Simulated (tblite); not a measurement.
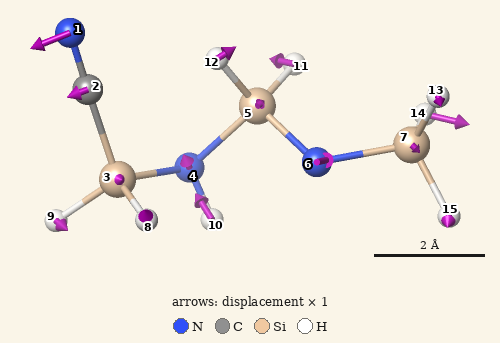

This is a relaxation of CH$_{8}$N$_{3}$Si$_{3}$ (charge −1). The starting structure is drawn; purple arrows show the displacements, at their true length. The two geometries are superimposed by the best rigid fit.

The picture is a ball-and-stick view, seen from a free direction.

Theory: GFN2-xTB geometry optimisation, gas phase in tblite. 

Q: Describe the change and its energy.

A: The atom that moves furthest after the best rigid fit is H14 (0.88 Å). By element the largest moves are H 0.88 Å, N 0.79 Å, C 0.42 Å, Si 0.21 Å. Near-neighbour distances that change, for instance: Si5–N6 1.773 → 1.659 Å, N6–Si7 1.784 → 1.675 Å, Si3–N4 1.793 → 1.686 Å, C2–Si3 1.823 → 1.876 Å. Among the angles between lasting bonds that change: Si5–N6–Si7 113.3° → 136.0°, Si3–N4–Si5 108.8° → 124.7°, N6–Si5–H12 107.3° → 121.0°. Among other motions, groups turn about Si5–N6 by about 50°, N6–Si7 by about 40°. After 115 geometry steps the energy has fallen by 27.7 kcal/mol.

Time and hardware: the GFN2-xTB geometry optimisation behind this (15 atoms in its input) took 0.94 s of wall time on one thread of Arm Neoverse V1, with a peak memory of 0.18 GiB. The host was shared with other jobs.
